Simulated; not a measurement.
**TaNH$_{5}$ClO$_{2}$F$_{2}$: molecular dynamics (part 1 of 4)**

The run: molecular dynamics of TaNH$_{5}$ClO$_{2}$F$_{2}$. Method and program: RHF/def2-SVP.

It belongs to a series of runs on one base structure; here: dynamics from the highest image of the converged band. Figures and captions count atoms from 1; the log counts them from 0 in places.

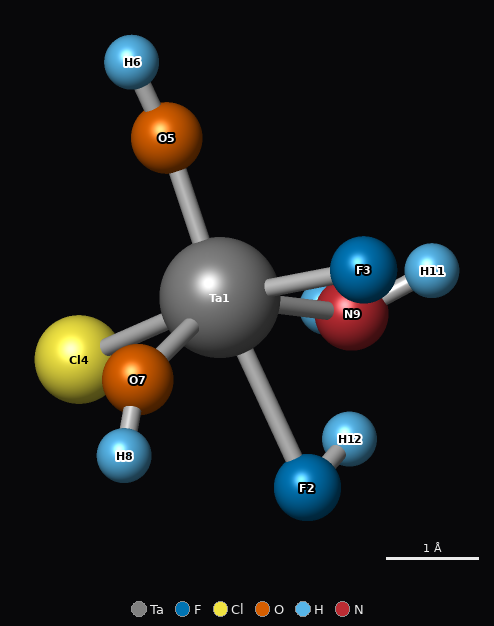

*The starting structure (ball-and-stick view, seen at a tilt; atoms are numbered from 1 in the order of the input). Sticks mark near contacts.*

Bond lengths as drawn: Cl–Ta 2.40 Å, F–H 1.01 Å, F–Ta 1.89 to 2.30 Å, H–N 1.01 Å, H–O 0.94 Å, N–Ta 2.12 Å and O–Ta 1.84 to 1.87 Å.

Input:
```yaml
crystal:
  periodic: [false, false, false]
  atoms:
    - { symbol: Ta, position_ang: [-0.288424, 0.478638, -0.200168] }
    - { symbol: F, position_ang: [1.790477, -0.496867, -0.371739] }
    - { symbol: F, position_ang: [0.448142, 1.120993, 1.422765] }
    - { symbol: Cl, position_ang: [-0.602018, -0.15372, -2.493853] }
    - { symbol: O, position_ang: [-1.840329, 1.461373, -0.066651] }
    - { symbol: H, position_ang: [-2.700472, 1.798727, 0.113248] }
    - { symbol: O, position_ang: [-0.706438, -1.212833, 0.475308] }
    - { symbol: H, position_ang: [-0.39139, -2.086937, 0.641299] }
    - { symbol: "N", position_ang: [1.251929, 1.710081, -0.989805] }
    - { symbol: H, position_ang: [1.230307, 2.003626, -1.950877] }
    - { symbol: H, position_ang: [1.572997, 2.467377, -0.409123] }
    - { symbol: H, position_ang: [1.966418, 0.433641, -0.730505] }
basis:
  gaussian: { orbitals: def2-SVP }
hamiltonian:
  xc: hf
md:
  timestep: 0.5
  n_steps: 200
  ensemble: nve
  temperature: 100.0
  initial_velocities: maxwell_boltzmann
  seed: 4030
```

Run on 4 threads of Arm Neoverse V1, 24 GiB of memory available, shared host.

Launch command:
```bash
dft run input.yaml --threads 4 --pin off --max-ram 5120MiB --backend cpu --events-out ev --progress --plain --runs-dir out
```

What the program printed:
```
Engine: dft, aarch64-unknown-linux-gnu
Functional definition: HF
  exchange = exact_x
  correlation = 0
1510 factors; integrals over basis functions are off by at most 4.9e-4 eV
mean field evaluation 1: about -25071.0859 eV, gradient 6.6e1 eV
mean field evaluation 2: about -25071.2769 eV, gradient 6.7e1 eV
mean field evaluation 4: about -25079.3480 eV, gradient 5.1e0 eV
mean field evaluation 8: about -25079.4432 eV, gradient 3.8e-1 eV
mean field -25079.44394884 eV, -921.6525656622 hartree, gradient 1.2e-5 eV, S^2 0.000000; 0 other end points of the search recorded, 0 dependent functions left out
the calculation of the forces begins
reference -25079.44394884 eV, -921.6525656622 hartree; 38, 38 occupied and 107, 107 virtual orbitals, 1510 factors
md step     0: t =     0.00 fs  T =   100.0 K  F+E_penalty+E_count = -25079.44394884 eV  E_kin = 0.129260 eV  conserved = -25079.31468884 eV  (38 SCF iters)
these checks for a lower state are left out or cut short: starts, cluster_reference, orbital_swaps, neighbouring_geometries, increment
1510 factors; integrals over basis functions are off by at most 5.0e-4 eV
mean field evaluation 16: about -25079.1064 eV, gradient 3.2e0 eV
mean field -25079.44300405 eV, -921.6525309417 hartree, gradient 1.5e-5 eV, S^2 0.000000; 0 other end points of the search recorded, 0 dependent functions left out
the calculation of the forces begins
reference -25079.44300405 eV, -921.6525309417 hartree; 38, 38 occupied and 107, 107 virtual orbitals, 1510 factors
md step     1: t =     0.50 fs  T =    99.3 K  F+E_penalty+E_count = -25079.44300405 eV  E_kin = 0.128351 eV  conserved = -25079.31465268 eV  (40 SCF iters)
[... from here on the SCF iterations and repeated set-up lines of each step are left out, up to the last step ...]
md step     2: t =     1.00 fs  T =    97.2 K  F+E_penalty+E_count = -25079.44015571 eV  E_kin = 0.125583 eV  conserved = -25079.31457229 eV  (40 SCF iters)
md step     3: t =     1.50 fs  T =    94.5 K  F+E_penalty+E_count = -25079.43663304 eV  E_kin = 0.122143 eV  conserved = -25079.31448967 eV  (41 SCF iters)
md step     4: t =     2.00 fs  T =    92.3 K  F+E_penalty+E_count = -25079.43371006 eV  E_kin = 0.119265 eV  conserved = -25079.31444508 eV  (41 SCF iters)
md step     5: t =     2.50 fs  T =    91.0 K  F+E_penalty+E_count = -25079.43208330 eV  E_kin = 0.117627 eV  conserved = -25079.31445637 eV  (41 SCF iters)
md step     6: t =     3.00 fs  T =    90.6 K  F+E_penalty+E_count = -25079.43159051 eV  E_kin = 0.117078 eV  conserved = -25079.31451224 eV  (41 SCF iters)
md step     7: t =     3.50 fs  T =    90.4 K  F+E_penalty+E_count = -25079.43138002 eV  E_kin = 0.116799 eV  conserved = -25079.31458104 eV  (41 SCF iters)
md step     8: t =     4.00 fs  T =    89.6 K  F+E_penalty+E_count = -25079.43040000 eV  E_kin = 0.115772 eV  conserved = -25079.31462792 eV  (40 SCF iters)
md step     9: t =     4.50 fs  T =    87.7 K  F+E_penalty+E_count = -25079.42794409 eV  E_kin = 0.113315 eV  conserved = -25079.31462939 eV  (40 SCF iters)
md step    10: t =     5.00 fs  T =    84.7 K  F+E_penalty+E_count = -25079.42401126 eV  E_kin = 0.109428 eV  conserved = -25079.31458365 eV  (41 SCF iters)
md step    11: t =     5.50 fs  T =    81.1 K  F+E_penalty+E_count = -25079.41933034 eV  E_kin = 0.104819 eV  conserved = -25079.31451126 eV  (40 SCF iters)
md step    12: t =     6.00 fs  T =    77.8 K  F+E_penalty+E_count = -25079.41503414 eV  E_kin = 0.100587 eV  conserved = -25079.31444740 eV  (40 SCF iters)
md step    13: t =     6.50 fs  T =    75.6 K  F+E_penalty+E_count = -25079.41210985 eV  E_kin = 0.097684 eV  conserved = -25079.31442536 eV  (40 SCF iters)
md step    14: t =     7.00 fs  T =    74.6 K  F+E_penalty+E_count = -25079.41088859 eV  E_kin = 0.096431 eV  conserved = -25079.31445716 eV  (40 SCF iters)
md step    15: t =     7.50 fs  T =    74.5 K  F+E_penalty+E_count = -25079.41086988 eV  E_kin = 0.096346 eV  conserved = -25079.31452378 eV  (40 SCF iters)
md step    16: t =     8.00 fs  T =    74.6 K  F+E_penalty+E_count = -25079.41101596 eV  E_kin = 0.096430 eV  conserved = -25079.31458591 eV  (40 SCF iters)
md step    17: t =     8.50 fs  T =    74.1 K  F+E_penalty+E_count = -25079.41035235 eV  E_kin = 0.095743 eV  conserved = -25079.31460885 eV  (41 SCF iters)
md step    18: t =     9.00 fs  T =    72.7 K  F+E_penalty+E_count = -25079.40849894 eV  E_kin = 0.093915 eV  conserved = -25079.31458381 eV  (40 SCF iters)
md step    19: t =     9.50 fs  T =    70.6 K  F+E_penalty+E_count = -25079.40581214 eV  E_kin = 0.091283 eV  conserved = -25079.31452961 eV  (40 SCF iters)
md step    20: t =    10.00 fs  T =    68.6 K  F+E_penalty+E_count = -25079.40310526 eV  E_kin = 0.088628 eV  conserved = -25079.31447750 eV  (41 SCF iters)
md step    21: t =    10.50 fs  T =    67.1 K  F+E_penalty+E_count = -25079.40118286 eV  E_kin = 0.086733 eV  conserved = -25079.31444938 eV  (41 SCF iters)
md step    22: t =    11.00 fs  T =    66.6 K  F+E_penalty+E_count = -25079.40049513 eV  E_kin = 0.086045 eV  conserved = -25079.31444968 eV  (41 SCF iters)
md step    23: t =    11.50 fs  T =    67.0 K  F+E_penalty+E_count = -25079.40105345 eV  E_kin = 0.086584 eV  conserved = -25079.31446986 eV  (40 SCF iters)
md step    24: t =    12.00 fs  T =    68.1 K  F+E_penalty+E_count = -25079.40255424 eV  E_kin = 0.088057 eV  conserved = -25079.31449705 eV  (40 SCF iters)
md step    25: t =    12.50 fs  T =    69.7 K  F+E_penalty+E_count = -25079.40457915 eV  E_kin = 0.090060 eV  conserved = -25079.31451964 eV  (41 SCF iters)
md step    26: t =    13.00 fs  T =    71.4 K  F+E_penalty+E_count = -25079.40678233 eV  E_kin = 0.092254 eV  conserved = -25079.31452812 eV  (41 SCF iters)
md step    27: t =    13.50 fs  T =    73.1 K  F+E_penalty+E_count = -25079.40904238 eV  E_kin = 0.094527 eV  conserved = -25079.31451584 eV  (41 SCF iters)
md step    28: t =    14.00 fs  T =    75.1 K  F+E_penalty+E_count = -25079.41156495 eV  E_kin = 0.097084 eV  conserved = -25079.31448145 eV  (41 SCF iters)
md step    29: t =    14.50 fs  T =    77.7 K  F+E_penalty+E_count = -25079.41489337 eV  E_kin = 0.100461 eV  conserved = -25079.31443279 eV  (41 SCF iters)
md step    30: t =    15.00 fs  T =    81.5 K  F+E_penalty+E_count = -25079.41978204 eV  E_kin = 0.105397 eV  conserved = -25079.31438484 eV  (41 SCF iters)
md step    31: t =    15.50 fs  T =    87.1 K  F+E_penalty+E_count = -25079.42696884 eV  E_kin = 0.112618 eV  conserved = -25079.31435044 eV  (40 SCF iters)
md step    32: t =    16.00 fs  T =    94.9 K  F+E_penalty+E_count = -25079.43698355 eV  E_kin = 0.122652 eV  conserved = -25079.31433121 eV  (40 SCF iters)
md step    33: t =    16.50 fs  T =   105.1 K  F+E_penalty+E_count = -25079.45013227 eV  E_kin = 0.135817 eV  conserved = -25079.31431538 eV  (41 SCF iters)
md step    34: t =    17.00 fs  T =   117.9 K  F+E_penalty+E_count = -25079.46667773 eV  E_kin = 0.152390 eV  conserved = -25079.31428742 eV  (40 SCF iters)
md step    35: t =    17.50 fs  T =   133.7 K  F+E_penalty+E_count = -25079.48708218 eV  E_kin = 0.172842 eV  conserved = -25079.31424023 eV  (40 SCF iters)
md step    36: t =    18.00 fs  T =   153.2 K  F+E_penalty+E_count = -25079.51214288 eV  E_kin = 0.197963 eV  conserved = -25079.31417940 eV  (41 SCF iters)
md step    37: t =    18.50 fs  T =   177.0 K  F+E_penalty+E_count = -25079.54292968 eV  E_kin = 0.228799 eV  conserved = -25079.31413034 eV  (41 SCF iters)
md step    38: t =    19.00 fs  T =   206.0 K  F+E_penalty+E_count = -25079.58045150 eV  E_kin = 0.266307 eV  conserved = -25079.31414438 eV  (42 SCF iters)
md step    39: t =    19.50 fs  T =   240.3 K  F+E_penalty+E_count = -25079.62494672 eV  E_kin = 0.310638 eV  conserved = -25079.31430909 eV  (40 SCF iters)
md step    40: t =    20.00 fs  T =   278.5 K  F+E_penalty+E_count = -25079.67467704 eV  E_kin = 0.359937 eV  conserved = -25079.31473967 eV  (41 SCF iters)
md step    41: t =    20.50 fs  T =   316.3 K  F+E_penalty+E_count = -25079.72440342 eV  E_kin = 0.408888 eV  conserved = -25079.31551516 eV  (40 SCF iters)
md step    42: t =    21.00 fs  T =   346.6 K  F+E_penalty+E_count = -25079.76453275 eV  E_kin = 0.448005 eV  conserved = -25079.31652795 eV  (39 SCF iters)
md step    43: t =    21.50 fs  T =   360.4 K  F+E_penalty+E_count = -25079.78309646 eV  E_kin = 0.465797 eV  conserved = -25079.31729933 eV  (40 SCF iters)
md step    44: t =    22.00 fs  T =   352.7 K  F+E_penalty+E_count = -25079.77291755 eV  E_kin = 0.455886 eV  conserved = -25079.31703138 eV  (40 SCF iters)
md step    45: t =    22.50 fs  T =   330.5 K  F+E_penalty+E_count = -25079.74248297 eV  E_kin = 0.427176 eV  conserved = -25079.31530656 eV  (41 SCF iters)
md step    46: t =    23.00 fs  T =   314.9 K  F+E_penalty+E_count = -25079.72014979 eV  E_kin = 0.407017 eV  conserved = -25079.31313320 eV  (40 SCF iters)
md step    47: t =    23.50 fs  T =   329.4 K  F+E_penalty+E_count = -25079.73834692 eV  E_kin = 0.425761 eV  conserved = -25079.31258561 eV  (41 SCF iters)
md step    48: t =    24.00 fs  T =   379.3 K  F+E_penalty+E_count = -25079.80471597 eV  E_kin = 0.490289 eV  conserved = -25079.31442670 eV  (41 SCF iters)
md step    49: t =    24.50 fs  T =   444.9 K  F+E_penalty+E_count = -25079.89208232 eV  E_kin = 0.575038 eV  conserved = -25079.31704393 eV  (40 SCF iters)
md step    50: t =    25.00 fs  T =   496.9 K  F+E_penalty+E_count = -25079.96083073 eV  E_kin = 0.642329 eV  conserved = -25079.31850156 eV  (41 SCF iters)
md step    51: t =    25.50 fs  T =   517.3 K  F+E_penalty+E_count = -25079.98694327 eV  E_kin = 0.668605 eV  conserved = -25079.31833807 eV  (41 SCF iters)
md step    52: t =    26.00 fs  T =   505.3 K  F+E_penalty+E_count = -25079.97039336 eV  E_kin = 0.653209 eV  conserved = -25079.31718428 eV  (40 SCF iters)
md step    53: t =    26.50 fs  T =   473.0 K  F+E_penalty+E_count = -25079.92713570 eV  E_kin = 0.611368 eV  conserved = -25079.31576722 eV  (41 SCF iters)
md step    54: t =    27.00 fs  T =   436.2 K  F+E_penalty+E_count = -25079.87836683 eV  E_kin = 0.563862 eV  conserved = -25079.31450464 eV  (41 SCF iters)
md step    55: t =    27.50 fs  T =   410.1 K  F+E_penalty+E_count = -25079.84369444 eV  E_kin = 0.530126 eV  conserved = -25079.31356834 eV  (41 SCF iters)
md step    56: t =    28.00 fs  T =   406.1 K  F+E_penalty+E_count = -25079.83795229 eV  E_kin = 0.524915 eV  conserved = -25079.31303751 eV  (40 SCF iters)
md step    57: t =    28.50 fs  T =   430.6 K  F+E_penalty+E_count = -25079.86959130 eV  E_kin = 0.556598 eV  conserved = -25079.31299314 eV  (41 SCF iters)
md step    58: t =    29.00 fs  T =   484.1 K  F+E_penalty+E_count = -25079.93925821 eV  E_kin = 0.625716 eV  conserved = -25079.31354195 eV  (40 SCF iters)
md step    59: t =    29.50 fs  T =   559.7 K  F+E_penalty+E_count = -25080.03822096 eV  E_kin = 0.723441 eV  conserved = -25079.31478010 eV  (66 SCF iters)
md step    60: t =    30.00 fs  T =   642.6 K  F+E_penalty+E_count = -25080.14729589 eV  E_kin = 0.830625 eV  conserved = -25079.31667043 eV  (40 SCF iters)
md step    61: t =    30.50 fs  T =   711.3 K  F+E_penalty+E_count = -25080.23826143 eV  E_kin = 0.919467 eV  conserved = -25079.31879458 eV  (40 SCF iters)
md step    62: t =    31.00 fs  T =   743.7 K  F+E_penalty+E_count = -25080.28139800 eV  E_kin = 0.961322 eV  conserved = -25079.32007564 eV  (41 SCF iters)
md step    63: t =    31.50 fs  T =   729.9 K  F+E_penalty+E_count = -25080.26242381 eV  E_kin = 0.943413 eV  conserved = -25079.31901034 eV  (41 SCF iters)
md step    64: t =    32.00 fs  T =   687.1 K  F+E_penalty+E_count = -25080.20343651 eV  E_kin = 0.888185 eV  conserved = -25079.31525171 eV  (41 SCF iters)
md step    65: t =    32.50 fs  T =   659.6 K  F+E_penalty+E_count = -25080.16412839 eV  E_kin = 0.852610 eV  conserved = -25079.31151816 eV  (41 SCF iters)
md step    66: t =    33.00 fs  T =   687.4 K  F+E_penalty+E_count = -25080.20013553 eV  E_kin = 0.888483 eV  conserved = -25079.31165286 eV  (41 SCF iters)
md step    67: t =    33.50 fs  T =   769.0 K  F+E_penalty+E_count = -25080.30946805 eV  E_kin = 0.993995 eV  conserved = -25079.31547347 eV  (41 SCF iters)
md step    68: t =    34.00 fs  T =   863.3 K  F+E_penalty+E_count = -25080.43495625 eV  E_kin = 1.115868 eV  conserved = -25079.31908828 eV  (41 SCF iters)
md step    69: t =    34.50 fs  T =   927.3 K  F+E_penalty+E_count = -25080.51871763 eV  E_kin = 1.198666 eV  conserved = -25079.32005176 eV  (40 SCF iters)
md step    70: t =    35.00 fs  T =   944.9 K  F+E_penalty+E_count = -25080.54024807 eV  E_kin = 1.221404 eV  conserved = -25079.31884438 eV  (40 SCF iters)
md step    71: t =    35.50 fs  T =   925.5 K  F+E_penalty+E_count = -25080.51314371 eV  E_kin = 1.196266 eV  conserved = -25079.31687803 eV  (40 SCF iters)
md step    72: t =    36.00 fs  T =   889.8 K  F+E_penalty+E_count = -25080.46523831 eV  E_kin = 1.150152 eV  conserved = -25079.31508639 eV  (40 SCF iters)
md step    73: t =    36.50 fs  T =   858.6 K  F+E_penalty+E_count = -25080.42368559 eV  E_kin = 1.109874 eV  conserved = -25079.31381177 eV  (40 SCF iters)
md step    74: t =    37.00 fs  T =   847.5 K  F+E_penalty+E_count = -25080.40853233 eV  E_kin = 1.095418 eV  conserved = -25079.31311409 eV  (40 SCF iters)
md step    75: t =    37.50 fs  T =   864.9 K  F+E_penalty+E_count = -25080.43095888 eV  E_kin = 1.117958 eV  conserved = -25079.31300090 eV  (40 SCF iters)
md step    76: t =    38.00 fs  T =   912.3 K  F+E_penalty+E_count = -25080.49276251 eV  E_kin = 1.179245 eV  conserved = -25079.31351784 eV  (41 SCF iters)
md step    77: t =    38.50 fs  T =   983.2 K  F+E_penalty+E_count = -25080.58565819 eV  E_kin = 1.270927 eV  conserved = -25079.31473092 eV  (41 SCF iters)
md step    78: t =    39.00 fs  T =  1063.0 K  F+E_penalty+E_count = -25080.69067370 eV  E_kin = 1.374069 eV  conserved = -25079.31660464 eV  (41 SCF iters)
md step    79: t =    39.50 fs  T =  1130.1 K  F+E_penalty+E_count = -25080.77956151 eV  E_kin = 1.460811 eV  conserved = -25079.31875098 eV  (40 SCF iters)
md step    80: t =    40.00 fs  T =  1161.8 K  F+E_penalty+E_count = -25080.82193853 eV  E_kin = 1.501806 eV  conserved = -25079.32013211 eV  (41 SCF iters)
md step    81: t =    40.50 fs  T =  1146.9 K  F+E_penalty+E_count = -25080.80170891 eV  E_kin = 1.482454 eV  conserved = -25079.31925493 eV  (40 SCF iters)
md step    82: t =    41.00 fs  T =  1100.3 K  F+E_penalty+E_count = -25080.73797225 eV  E_kin = 1.422271 eV  conserved = -25079.31570136 eV  (41 SCF iters)
md step    83: t =    41.50 fs  T =  1064.0 K  F+E_penalty+E_count = -25080.68736204 eV  E_kin = 1.375307 eV  conserved = -25079.31205494 eV  (40 SCF iters)
md step    84: t =    42.00 fs  T =  1077.1 K  F+E_penalty+E_count = -25080.70432133 eV  E_kin = 1.392228 eV  conserved = -25079.31209345 eV  (41 SCF iters)
md step    85: t =    42.50 fs  T =  1139.4 K  F+E_penalty+E_count = -25080.78845370 eV  E_kin = 1.472741 eV  conserved = -25079.31571244 eV  (40 SCF iters)
md step    86: t =    43.00 fs  T =  1212.1 K  F+E_penalty+E_count = -25080.88587677 eV  E_kin = 1.566727 eV  conserved = -25079.31914951 eV  (41 SCF iters)
md step    87: t =    43.50 fs  T =  1254.6 K  F+E_penalty+E_count = -25080.94170409 eV  E_kin = 1.621645 eV  conserved = -25079.32005925 eV  (40 SCF iters)
md step    88: t =    44.00 fs  T =  1251.4 K  F+E_penalty+E_count = -25080.93652094 eV  E_kin = 1.617563 eV  conserved = -25079.31895783 eV  (41 SCF iters)
md step    89: t =    44.50 fs  T =  1211.0 K  F+E_penalty+E_count = -25080.88252217 eV  E_kin = 1.565317 eV  conserved = -25079.31720560 eV  (41 SCF iters)
md step    90: t =    45.00 fs  T =  1151.8 K  F+E_penalty+E_count = -25080.80440125 eV  E_kin = 1.488770 eV  conserved = -25079.31563142 eV  (40 SCF iters)
md step    91: t =    45.50 fs  T =  1092.0 K  F+E_penalty+E_count = -25080.72601263 eV  E_kin = 1.411523 eV  conserved = -25079.31448978 eV  (40 SCF iters)
md step    92: t =    46.00 fs  T =  1045.6 K  F+E_penalty+E_count = -25080.66532943 eV  E_kin = 1.351521 eV  conserved = -25079.31380883 eV  (39 SCF iters)
md step    93: t =    46.50 fs  T =  1020.9 K  F+E_penalty+E_count = -25080.63323860 eV  E_kin = 1.319625 eV  conserved = -25079.31361350 eV  (41 SCF iters)
md step    94: t =    47.00 fs  T =  1020.3 K  F+E_penalty+E_count = -25080.63281746 eV  E_kin = 1.318835 eV  conserved = -25079.31398264 eV  (41 SCF iters)
md step    95: t =    47.50 fs  T =  1039.1 K  F+E_penalty+E_count = -25080.65813032 eV  E_kin = 1.343126 eV  conserved = -25079.31500412 eV  (41 SCF iters)
md step    96: t =    48.00 fs  T =  1065.0 K  F+E_penalty+E_count = -25080.69322956 eV  E_kin = 1.376582 eV  conserved = -25079.31664792 eV  (40 SCF iters)
md step    97: t =    48.50 fs  T =  1079.1 K  F+E_penalty+E_count = -25080.71337015 eV  E_kin = 1.394832 eV  conserved = -25079.31853850 eV  (40 SCF iters)
md step    98: t =    49.00 fs  T =  1061.5 K  F+E_penalty+E_count = -25080.69176993 eV  E_kin = 1.372048 eV  conserved = -25079.31972228 eV  (40 SCF iters)
md step    99: t =    49.50 fs  T =  1002.4 K  F+E_penalty+E_count = -25080.61460835 eV  E_kin = 1.295711 eV  conserved = -25079.31889766 eV  (40 SCF iters)
md step   100: t =    50.00 fs  T =   915.6 K  F+E_penalty+E_count = -25080.49927139 eV  E_kin = 1.183522 eV  conserved = -25079.31574925 eV  (40 SCF iters)
md step   101: t =    50.50 fs  T =   838.2 K  F+E_penalty+E_count = -25080.39591901 eV  E_kin = 1.083445 eV  conserved = -25079.31247443 eV  (40 SCF iters)
md step   102: t =    51.00 fs  T =   805.8 K  F+E_penalty+E_count = -25080.35375870 eV  E_kin = 1.041521 eV  conserved = -25079.31223783 eV  (40 SCF iters)
md step   103: t =    51.50 fs  T =   821.2 K  F+E_penalty+E_count = -25080.37662757 eV  E_kin = 1.061545 eV  conserved = -25079.31508217 eV  (40 SCF iters)
md step   104: t =    52.00 fs  T =   854.3 K  F+E_penalty+E_count = -25080.42219471 eV  E_kin = 1.104210 eV  conserved = -25079.31798434 eV  (41 SCF iters)
```

Cost: the run behind this (12 atoms in its input) took 6.8 min of wall time on 4 threads of Arm Neoverse V1. The machine was shared, so the time is rough. The program was a development build.
